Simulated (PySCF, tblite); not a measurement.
# C7H8: protonation, NMR shifts, electronic excitations, part 4 of 4

tblite 0.8.0 and PySCF 2.14.0. Atoms count from 0. Earlier steps stand in the parts before.

## (23) Optimising the geometry at PBE0-D3(BJ)/def2-SVP

This step treats C7H9+, `CC1=CC=CC[CH+]1`.

Job settings and geometry (Å):

```
{"job": {"xc": "PBE0", "basis": "def2-SVP", "d3": "d3bj", "grid": 1, "kind": "geom"}, "charge": 1, "multiplicity": 1}
C     -2.249807    -0.068388    -0.047268
C     -0.763458    -0.016215     0.019269
C     -0.020609    -1.160291     0.214248
C      1.433761    -1.139891     0.276792
C      2.073785     0.159699     0.123422
C      1.321015     1.286851    -0.061737
C     -0.072983     1.201438    -0.112086
H     -2.673331     0.906721    -0.265875
H     -2.657480    -0.419326     0.899747
H     -2.570981    -0.769858    -0.815234
H     -0.519716    -2.113161     0.326141
H      1.848887    -1.852588    -0.456562
H      3.152218     0.210054     0.160356
H      1.794736     2.250506    -0.171645
H     -0.643961     2.108428    -0.258625
H      1.775257    -1.617765     1.211189
```

Log:

```text
step   0  E = -271.35692665  max force = 0.009859
step   1  E = -271.35851935  max force = 0.002699
step   2  E = -271.35854696  max force = 0.000193
step   3  E = -271.35854910  max force = 0.000078
optimisation converged
```

Wall time 29 s (1 thread of Intel Xeon Platinum 8375C at 2.90GHz, shared host); peak memory 0.6 GiB.

Along the way:

| step | energy from step 0 (eV) | largest force component (eV/Å) |
| --- | --- | --- |
| 0 | 0.0000 | 0.5070 |
| 1 | -0.0433 | 0.1388 |
| 2 | -0.0441 | 0.0099 |
| 3 | -0.0441 | 0.0040 |

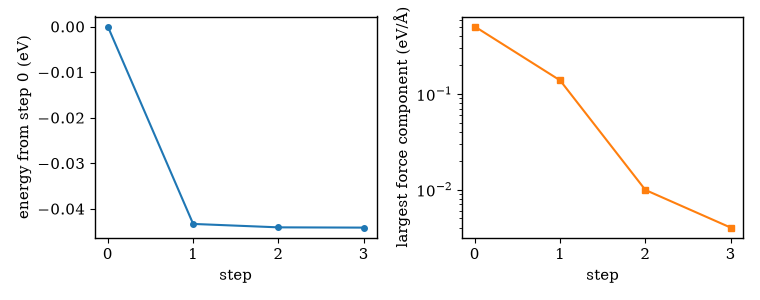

Energy and force, step by step.

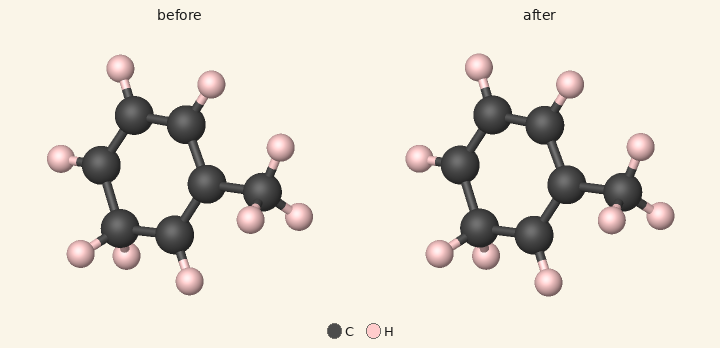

Before and after, at one scale.

Distances of close pairs at the start and the end, largest changes first:

| bond | before (Å) | after (Å) | change (Å) |
| --- | --- | --- | --- |
| C6–H14 | 1.082 | 1.095 | +0.014 |
| C4–H12 | 1.080 | 1.094 | +0.014 |
| C2–H10 | 1.081 | 1.095 | +0.014 |
| C5–H13 | 1.079 | 1.092 | +0.012 |
| C0–H7 | 1.085 | 1.097 | +0.012 |
| C5–C6 | 1.398 | 1.409 | +0.012 |
| C0–H8 | 1.089 | 1.101 | +0.012 |
| C3–H15 | 1.104 | 1.115 | +0.012 |

The next job starts from the end point, and lists it.

| at the end point | value |
| --- | --- |
| rotational constants (GHz, main isotopes) | 5.287, 2.409, 1.688 |

## (24) Harmonic vibrations (C7H9+, CC1=CC=CC[CH+]1): PBE0-D3(BJ)/def2-SVP

Job settings and geometry (Å):

```
{"job": {"xc": "PBE0", "basis": "def2-SVP", "d3": "d3bj", "grid": 2, "kind": "hessian"}, "charge": 1, "multiplicity": 1}
C     -2.272492    -0.067701    -0.044484
C     -0.776290    -0.030530     0.017460
C     -0.020516    -1.168095     0.214967
C      1.437429    -1.130579     0.280827
C      2.092789     0.164207     0.128529
C      1.342122     1.292783    -0.069080
C     -0.062076     1.184599    -0.121769
H     -2.692860     0.918608    -0.278621
H     -2.692856    -0.395186     0.918658
H     -2.615730    -0.776614    -0.812318
H     -0.510523    -2.140876     0.327731
H      1.863112    -1.854755    -0.452669
H      3.184701     0.210711     0.174756
H      1.812918     2.270727    -0.186236
H     -0.640713     2.100895    -0.281568
H      1.781104    -1.616408     1.223977
```

Log:

```text
coarse grid: 13184 points
cycle   1  E = -271.3002644621  dE =  1.135e+00  |g| = 2.434e-01  |ddm| = 4.324e+00
cycle   2  E = -271.3028398780  dE = -2.575e-03  |g| = 2.372e-01  |ddm| = 6.699e-01
cycle   3  E = -271.3171916498  dE = -1.435e-02  |g| = 5.200e-02  |ddm| = 2.789e-01
cycle   4  E = -271.3175818142  dE = -3.902e-04  |g| = 3.461e-02  |ddm| = 7.807e-02
cycle   5  E = -271.3179093048  dE = -3.275e-04  |g| = 6.988e-03  |ddm| = 4.125e-02
cycle   6  E = -271.3179230928  dE = -1.379e-05  |g| = 1.822e-03  |ddm| = 9.046e-03
cycle   7  E = -271.3179238892  dE = -7.964e-07  |g| = 3.848e-04  |ddm| = 2.093e-03
final grid: 126808 points
cycle   8  E = -271.3585690072  dE = -3.249e-05  |g| = 6.401e-03  |ddm| = 3.851e-02
cycle   9  E = -271.3585694275  dE = -4.203e-07  |g| = 6.419e-03  |ddm| = 1.353e-02
cycle  10  E = -271.3585806372  dE = -1.121e-05  |g| = 5.026e-04  |ddm| = 6.947e-03
cycle  11  E = -271.3585806792  dE = -4.192e-08  |g| = 3.073e-04  |ddm| = 8.099e-04
cycle  12  E = -271.3585807057  dE = -2.656e-08  |g| = 4.528e-05  |ddm| = 3.552e-04
cycle  13  E = -271.3585807061  dE = -3.938e-10  |g| = 2.674e-05  |ddm| = 7.671e-05
cycle  14  E = -271.3585807063  dE = -1.885e-10  |g| = 4.221e-06  |ddm| = 3.108e-05
cycle  15  E = -271.3585807063  dE = -5.571e-12  |g| = 1.764e-06  |ddm| = 6.235e-06
converged SCF energy = -271.3585807063

mode    cm-1
  1     -95.2
  2     187.8
  3     198.2
  4     342.8
  5     375.6
  6     464.8
  7     509.2
  8     608.7
  9     676.4
 10     786.3
 11     814.4
 12     889.8
 13     956.7
 14     984.1
 15     998.2
 16    1030.2
 17    1034.9
 18    1061.3
 19    1073.4
 20    1123.0
 21    1143.2
 22    1192.5
 23    1219.5
 24    1240.5
 25    1327.9
 26    1394.0
 27    1406.5
 28    1451.5
 29    1454.8
 30    1474.4
 31    1527.8
 32    1623.0
 33    1673.4
 34    2988.6
 35    3002.3
 36    3074.9
 37    3166.2
 38    3192.4
 39    3209.1
 40    3213.5
 41    3228.9
 42    3246.3
ZPE 362.839  H(298)-E 383.085  G(298)-E 283.070 kJ/mol  S 335.45 J/(mol K)
```

Wall time 7.5 min (1 thread of Intel Xeon Platinum 8375C at 2.90GHz, shared host); peak memory 2 GiB.

Zero-point energy 362.84 kJ/mol (xTB gave 348.98). The log holds an imaginary mode, so this geometry is no minimum and the value is not that of one.

## (25) Single point (C7H9+, CC1=CC=CC[CH+]1): wB97X-D3(BJ)/def2-TZVP

Geometry: PBE0-D3(BJ)/def2-SVP.

Settings changed since step 24:

```diff
@@ -1,2 +1,2 @@
-{"job": {"xc": "PBE0", "basis": "def2-SVP", "d3": "d3bj", "grid": 2, "kind": "hessian"}, "charge": 1, "multiplicity": 1}
+{"job": {"kind": "sp", "xc": "wB97X", "basis": "def2-TZVP", "d3": "d3bj", "grid": 2}, "charge": 1, "multiplicity": 1}
 C     -2.272492    -0.067701    -0.044484
```

Log:

```text
coarse grid: 13184 points
cycle   1  E = -272.0899667404  dE =  1.649e+00  |g| = 3.108e-01  |ddm| = 3.210e+00
cycle   2  E = -272.1197887158  dE = -2.982e-02  |g| = 1.598e-01  |ddm| = 7.291e-01
cycle   3  E = -272.1256568405  dE = -5.868e-03  |g| = 5.389e-02  |ddm| = 1.758e-01
cycle   4  E = -272.1264104130  dE = -7.536e-04  |g| = 1.237e-02  |ddm| = 1.163e-01
cycle   5  E = -272.1264507950  dE = -4.038e-05  |g| = 5.235e-03  |ddm| = 2.235e-02
cycle   6  E = -272.1264610091  dE = -1.021e-05  |g| = 1.849e-03  |ddm| = 7.722e-03
cycle   7  E = -272.1264628853  dE = -1.876e-06  |g| = 5.731e-04  |ddm| = 3.884e-03
final grid: 126808 points
cycle   8  E = -272.1031077078  dE = -5.608e-05  |g| = 2.544e-03  |ddm| = 6.835e-02
cycle   9  E = -272.1031090279  dE = -1.320e-06  |g| = 1.256e-03  |ddm| = 6.044e-03
cycle  10  E = -272.1031093916  dE = -3.637e-07  |g| = 2.831e-04  |ddm| = 1.256e-03
cycle  11  E = -272.1031094197  dE = -2.807e-08  |g| = 7.415e-05  |ddm| = 5.279e-04
cycle  12  E = -272.1031094221  dE = -2.438e-09  |g| = 4.012e-05  |ddm| = 1.040e-04
converged SCF energy = -272.1031094221
```

Wall time 21 s (1 thread of Intel Xeon Platinum 8375C at 2.90GHz, shared host); peak memory 1.2 GiB.

## (26) Protonation: wB97X-D3(BJ)/def2-TZVP

This step combines the energies above: geometries from PBE0-D3(BJ)/def2-SVP, zero-point and thermal terms from PBE0-D3(BJ)/def2-SVP.

Job settings and geometry (Å):

```
{"job": {"kind": "pa", "geom": {"xc": "PBE0", "basis": "def2-SVP", "d3": "d3bj", "grid": 1}, "hess": 1, "level": {"xc": "wB97X", "basis": "def2-TZVP", "d3": "d3bj"}}, "charge": 0, "multiplicity": 1}
C     -2.223233    -0.094364     0.000210
C     -0.723143    -0.022890     0.001050
C      0.045333    -1.194175     0.044328
C      1.436508    -1.140602     0.039616
C      2.091084     0.090662    -0.008151
C      1.340604     1.263184    -0.050804
C     -0.053141     1.204021    -0.045987
H     -2.675258     0.907114     0.025903
H     -2.596974    -0.656644     0.870494
H     -2.596635    -0.608337    -0.900250
H     -0.458477    -2.164457     0.082438
H      2.015351    -2.067032     0.073835
H      3.182813     0.134115    -0.011349
H      1.841885     2.233641    -0.087253
H     -0.634039     2.130071    -0.078628
```

Output (the driver's rows laid out field by field):

```text
protonation site by site, wB97X-D3(BJ)/def2-TZVP // PBE0-D3(BJ)/def2-SVP

row 1
  formula                 C7H9
  charge                  1
  multiplicity            1
  smiles                  C[C+]1C=CCC=C1
  kept                    yes
  pieces                  1
  point_group             C1
  atom                    4
  element                 C
  electronic              828.03
  enthalpy                807.46
  free_energy             775.04
  share_gas               0.9443

row 2
  formula                 C7H9
  charge                  1
  multiplicity            1
  smiles                  C[C+]1C=CC=CC1
  kept                    yes
  pieces                  1
  point_group             C1
  atom                    2
  element                 C
  faults                  imaginary_mode
  electronic              821.03
  enthalpy                800.22
  free_energy             768.02
  share_gas               0.05563

row 3
  formula                 C7H9
  charge                  1
  multiplicity            1
  smiles                  CC1=CC=CC[CH+]1
  kept                    yes
  pieces                  1
  point_group             C1
  atom                    3
  element                 C
  faults                  imaginary_mode
  electronic              802.11
  enthalpy                781.46
  free_energy             748.96
  share_gas               2.547e-05

row 4
  formula                 C7H9
  charge                  1
  multiplicity            1
  smiles                  C[C@H]1C=CC=C[CH+]1
  kept                    yes
  pieces                  1
  point_group             Cs
  atom                    1
  element                 C
  electronic              789.54
  enthalpy                767.07
  free_energy             732.57
  share_gas               3.425e-08
```

Wall time 56 min (1 thread of Intel Xeon Platinum 8375C at 2.90GHz, shared host); peak memory 1.2 GiB.

Some single points behind these values are not shown above.

Energy given off on adding a proton (kJ/mol, gas phase, 298 K for the thermal columns):

| site | product | electronic | enthalpy | free energy |
| --- | --- | --- | --- | --- |
| C4 | C[C+]1C=CCC=C1 | 828.0 | 807.5 | 775.0 |
| C2 | C[C+]1C=CC=CC1 | 821.0 | 800.2 | 768.0 |
| C3 | CC1=CC=CC[CH+]1 | 802.1 | 781.5 | 749.0 |
| C1 | C[C@H]1C=CC=C[CH+]1 | 789.5 | 767.1 | 732.6 |

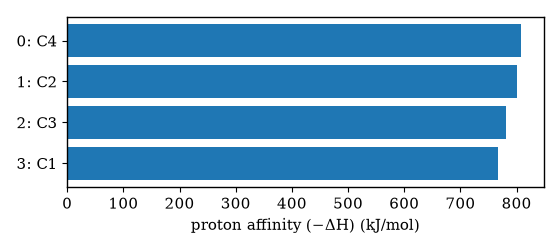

Energy given off on adding a proton, as enthalpies.

The driver flags rows whose values are rough: an imaginary mode (C2, C3).

## (27) NMR shifts: GIAO PBE0/pcSseg-1

Settings changed since step 26:

```diff
@@ -1,2 +1,2 @@
-{"job": {"kind": "pa", "geom": {"xc": "PBE0", "basis": "def2-SVP", "d3": "d3bj", "grid": 1}, "hess": 1, "level": {"xc": "wB97X", "basis": "def2-TZVP", "d3": "d3bj"}}, "charge": 0, "multiplicity": 1}
+{"job": {"kind": "nmr", "xc": "PBE0", "basis": "pcSseg-1", "pop": false}, "charge": 0, "multiplicity": 1}
 C     -2.223233    -0.094364     0.000210
```

Level: GIAO PBE0/pcSseg-1 NMR shielding, non-relativistic, gas phase.

Log:

```text
coarse grid: 12568 points
cycle   1  E = -271.1199251195  dE =  9.850e-01  |g| = 3.564e-01  |ddm| = 3.661e+00
cycle   2  E = -271.1220750284  dE = -2.150e-03  |g| = 3.629e-01  |ddm| = 9.188e-01
cycle   3  E = -271.1574341259  dE = -3.536e-02  |g| = 1.663e-02  |ddm| = 3.934e-01
cycle   4  E = -271.1574732644  dE = -3.914e-05  |g| = 1.018e-02  |ddm| = 3.168e-02
cycle   5  E = -271.1574948601  dE = -2.160e-05  |g| = 2.944e-03  |ddm| = 9.981e-03
cycle   6  E = -271.1574968983  dE = -2.038e-06  |g| = 6.900e-04  |ddm| = 2.980e-03
final grid: 121432 points
cycle   7  E = -271.1990030273  dE = -3.105e-05  |g| = 7.321e-03  |ddm| = 4.099e-02
cycle   8  E = -271.1990007531  dE =  2.274e-06  |g| = 7.942e-03  |ddm| = 1.673e-02
cycle   9  E = -271.1990175518  dE = -1.680e-05  |g| = 1.132e-03  |ddm| = 9.112e-03
cycle  10  E = -271.1990178966  dE = -3.448e-07  |g| = 2.596e-04  |ddm| = 1.323e-03
cycle  11  E = -271.1990179146  dE = -1.802e-08  |g| = 3.973e-05  |ddm| = 2.572e-04
cycle  12  E = -271.1990179149  dE = -2.517e-10  |g| = 2.157e-05  |ddm| = 5.096e-05
converged SCF energy = -271.1990179149

GIAO shielding tensors (ppm)
atom      isotropic    diamagn.    paramagn.     s11        s22        s33       span
  0 C      161.064     244.572     -83.509    139.704    155.819    187.668     47.963
  1 C       41.477     260.172    -218.695    -64.521     13.023    175.929    240.450
  2 C       49.868     251.806    -201.938    -56.994     41.218    165.380    222.374
  3 C       50.616     253.771    -203.154    -61.358     39.025    174.182    235.541
  4 C       53.485     253.819    -200.333    -56.001     39.895    176.562    232.563
  5 C       50.457     253.783    -203.326    -60.744     38.450    173.664    234.409
  6 C       49.789     251.736    -201.947    -56.001     47.019    158.349    214.349
  7 H       29.295      29.032       0.262     24.447     28.793     34.644     10.197
  8 H       28.694      28.009       0.685     24.138     27.490     34.454     10.315
  9 H       28.649      27.890       0.758     24.334     27.117     34.495     10.161
 10 H       23.930      32.214      -8.284     20.277     23.150     28.362      8.085
 11 H       23.867      30.131      -6.264     20.554     24.311     26.735      6.181
 12 H       24.012      29.760      -5.749     20.823     24.649     26.562      5.739
 13 H       23.919      30.084      -6.165     20.644     24.367     26.746      6.103
 14 H       24.019      32.288      -8.269     20.585     23.412     28.060      7.475
```

Wall time 15 s (1 thread of Intel Xeon Platinum 8375C at 2.90GHz, shared host); peak memory 0.98 GiB.

Shifts follow as δ = σ(reference) − σ, with reference shieldings (ppm) from runs at the same level and on the same kind of geometry: ¹H TMS 31.27, ¹³C TMS 184.4. The references are single molecules in the gas phase. Atoms listed in one row are averaged.

| atoms | environment | σ (ppm) | δ (ppm) | δ scaled to CDCl3 |
| --- | --- | --- | --- | --- |
| C1 | substituted aromatic carbon | 41.5 | 142.9 | 138.3 |
| C2, C6 | aromatic CH | 49.8 | 134.6 | 130.2 |
| C3, C5 | aromatic CH | 50.5 | 133.9 | 129.5 |
| C4 | aromatic CH | 53.5 | 130.9 | 126.6 |
| C0 | methyl carbon on an aromatic ring | 161.1 | 23.3 | 22.2 |
| H11, H13 | hydrogen on an aromatic CH | 23.89 | 7.37 | 7.20 |
| H10, H14 | hydrogen on an aromatic CH | 23.97 | 7.29 | 7.13 |
| H12 | hydrogen on an aromatic CH | 24.01 | 7.26 | 7.09 |
| H7, H8, H9 | hydrogen on a methyl carbon on an aromatic ring | 28.88 | 2.39 | 2.48 |

The scaled column applies a straight-line fit of computed shieldings to shifts measured in CDCl3 (root-mean-square error 0.21 ppm for H, 2.0 ppm for C).

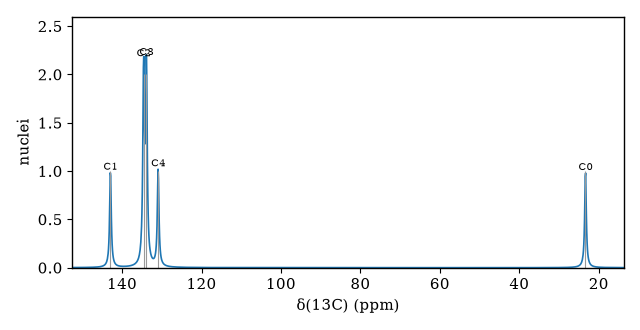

¹³C lines at the computed shifts, without couplings. Lines are broadened to a width of 0.48 ppm (Lorentzian).

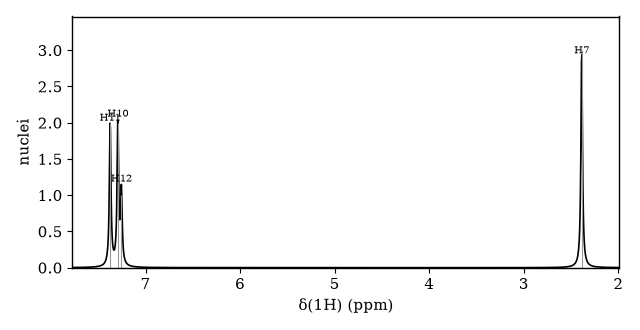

¹H lines at the computed shifts, without couplings. Lines are broadened to a width of 0.02 ppm (Lorentzian).

Ring of atoms C1, C2, C3, C4, C5, C6: NICS(0) -8.7, NICS(1) -11.3, NICS(1)zz -28.5 ppm (means of both faces).

## (28) Electronic excitations: TDDFT B3LYP/def2-SVPD

Settings changed since step 27:

```diff
@@ -1,2 +1,2 @@
-{"job": {"kind": "nmr", "xc": "PBE0", "basis": "pcSseg-1", "pop": false}, "charge": 0, "multiplicity": 1}
+{"job": {"kind": "uv", "xc": "B3LYP", "basis": "def2-SVPD", "nstates": 6, "ntriplets": 0}, "charge": 0, "multiplicity": 1}
 C     -2.223233    -0.094364     0.000210
```

Method: TDDFT B3LYP/def2-SVPD, vertical, gas phase, core orbitals frozen in the response.

Log:

```text
coarse grid: 12568 points
cycle   1  E = -271.2840212170  dE =  8.574e-01  |g| = 3.953e-01  |ddm| = 2.015e+01
cycle   2  E = -271.2729769244  dE =  1.104e-02  |g| = 4.515e-01  |ddm| = 5.831e+00
cycle   3  E = -271.3307124620  dE = -5.774e-02  |g| = 2.712e-02  |ddm| = 2.420e+00
cycle   4  E = -271.3308275431  dE = -1.151e-04  |g| = 1.631e-02  |ddm| = 2.259e-01
cycle   5  E = -271.3308882530  dE = -6.071e-05  |g| = 3.960e-03  |ddm| = 6.802e-02
cycle   6  E = -271.3308919301  dE = -3.677e-06  |g| = 7.875e-04  |ddm| = 1.478e-02
final grid: 121432 points
cycle   7  E = -271.3863781423  dE = -4.542e-05  |g| = 4.961e-03  |ddm| = 3.520e-01
cycle   8  E = -271.3863753523  dE =  2.790e-06  |g| = 5.920e-03  |ddm| = 7.085e-02
cycle   9  E = -271.3863850021  dE = -9.650e-06  |g| = 7.952e-04  |ddm| = 3.179e-02
cycle  10  E = -271.3863851616  dE = -1.594e-07  |g| = 2.776e-04  |ddm| = 2.792e-03
cycle  11  E = -271.3863851838  dE = -2.219e-08  |g| = 5.218e-05  |ddm| = 1.134e-03
cycle  12  E = -271.3863851843  dE = -5.656e-10  |g| = 2.213e-05  |ddm| = 2.612e-04
converged SCF energy = -271.3863851843

Static polarisability (au): isotropic 81.382, principal 51.820 89.146 103.180

Singlet excitations
state   eV       nm        f      main configurations
  1   5.2912    234.3   0.00260   H->L 0.44, H-1->L+1 0.27, H->L+1 0.16
  2   5.9440    208.6   0.02114   H->L+1 0.40, H-1->L 0.30, H->L 0.22
  3   6.4659    191.8   0.00172   H->L+2 0.98
  4   6.7283    184.3   0.00013   H-1->L+2 0.96
  5   6.8520    180.9   0.45185   H-1->L+1 0.58, H->L 0.30
  6   6.8905    179.9   0.70696   H-1->L 0.52, H->L+1 0.38
```

Run time: 21 s. Hardware: 1 thread of Intel Xeon Platinum 8375C at 2.90GHz, shared host; peak memory 0.92 GiB.

The orbitals next to the gap, with their largest atomic shares:

| orbital | eV | atoms |
| --- | --- | --- |
| HOMO−3 | -9.45 | C0 13 %, C4 12 %, C1 12 % |
| HOMO−2 | -9.32 | C1 13 %, C2 13 %, C6 12 % |
| HOMO−1 | -7.02 | C3 21 %, C6 21 %, C2 19 % |
| HOMO | -6.76 | C4 23 %, C1 22 %, C2 12 % |
| LUMO | -0.45 | C5 22 %, C2 22 %, C1 11 % |
| LUMO+1 | -0.31 | C3 19 %, C1 18 %, C4 18 % |
| LUMO+2 | 0.57 | C0 22 %, C6 8 %, C2 8 % |

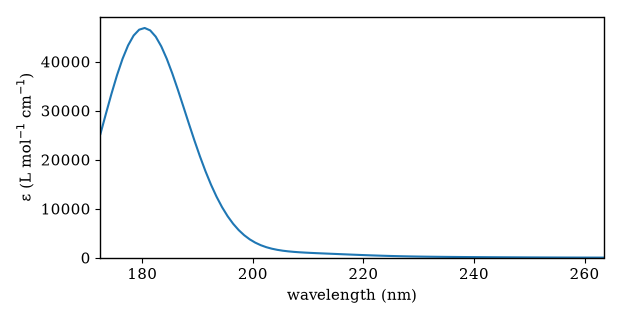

Absorption spectrum: each of the 6 states is a Gaussian band of 0.4 eV half-width at 1/e. Beyond the last state computed it falls off for lack of states.

Further results of this job:

| property | computed |
| --- | --- |
| dipole moment (D) | 0.38 |
| polarisability (Å³) | 12.06 |
| HOMO–LUMO gap (eV) | 6.31 |
| −ε(HOMO) (eV) | 6.76 |

## (29) Spectra of the species

Settings changed since step 28:

```diff
@@ -1,2 +1,2 @@
-{"job": {"kind": "uv", "xc": "B3LYP", "basis": "def2-SVPD", "nstates": 6, "ntriplets": 0}, "charge": 0, "multiplicity": 1}
+{"job": {"kind": "pa", "geom": {"xc": "PBE0", "basis": "def2-SVP", "d3": "d3bj", "grid": 1}, "hess": 1, "level": {"xc": "wB97X", "basis": "def2-TZVP", "d3": "d3bj"}, "spectra": true}, "charge": 0, "multiplicity": 1}
 C     -2.223233    -0.094364     0.000210
```

Log:

```text
nmr Cc1ccccc1 +0: GIAO PBE0/pcSseg-1 NMR shielding, non-relativistic, gas phase
uv Cc1ccccc1 +0: TDDFT B3LYP/def2-SVPD, vertical, gas phase, core orbitals frozen in the response
```

Wall time 36 s (1 thread of Intel Xeon Platinum 8375C at 2.90GHz, shared host); peak memory 0.92 GiB.

This step only lists the spectra that were run on the species above.

## (30) Summary of results

The summary covers parts 1 to 4.

| quantity | value |
| --- | --- |
| strongest single infrared mode (GFN2-xTB) | 3080 cm⁻¹, 126 km/mol |
| zero-point energy (GFN2-xTB) | 78.3 kcal/mol |
| rotational constants (main isotopes) | 5.54, 2.52, 1.75 GHz |
| proton affinity (−ΔH), C4 (wB97X-D3(BJ)/def2-TZVP) | 807.5 kJ/mol |
| proton affinity (−ΔH), C2 (wB97X-D3(BJ)/def2-TZVP) | 800.2 kJ/mol |
| proton affinity (−ΔH), C3 (wB97X-D3(BJ)/def2-TZVP) | 781.5 kJ/mol |
| proton affinity (−ΔH), C1 (wB97X-D3(BJ)/def2-TZVP) | 767.1 kJ/mol |
| ¹³C shifts against TMS (PBE0/pcSseg-1, means over atoms taken as alike) | 142.9, 134.6, 133.9, 130.9, 23.3 ppm |
| ¹H shifts against TMS (PBE0/pcSseg-1, means over atoms taken as alike) | 7.37, 7.29, 7.26, 2.39 ppm |
| lowest singlet (B3LYP/def2-SVPD) | 5.29 eV (234 nm), f = 0.003 |
| brightest single state of those computed | state 6, 6.89 eV, f = 0.707 |

All 39 modes are real, so the xTB geometry is a minimum. The strongest single mode, at 3080 cm⁻¹, is carried by H13, H11, H14, H10. Unscaled tight-binding wavenumbers are off by several per cent, some by more. Its intensities can rank the bands wrongly. Relaxing lowered the energy by 0.040 eV in 2 steps; the close pair that moved most is C2–H10, from 1.081 to 1.094 Å (PBE0/def2-SVP). At wB97X-D3(BJ)/def2-TZVP the proton affinity (−ΔH) runs from 767.1 kJ/mol (C1) to 807.5 kJ/mol (C4). The driver flags rows whose values are rough: an imaginary mode (C2, C3). NICS(1)zz of -28 ppm above the planar ring from C1 marks a diatropic (aromatic) ring current. The first singlet state (HOMO→LUMO 0.44, HOMO−1→LUMO+1 0.27) lies at 5.29 eV and is weak; of the 6 states computed, the strongest absorption comes from state 6 at 6.89 eV (the last computed, so partners may be missing). States above −ε(HOMO) lie where TDDFT describes them poorly and they hang on the basis; the brightest is among them.
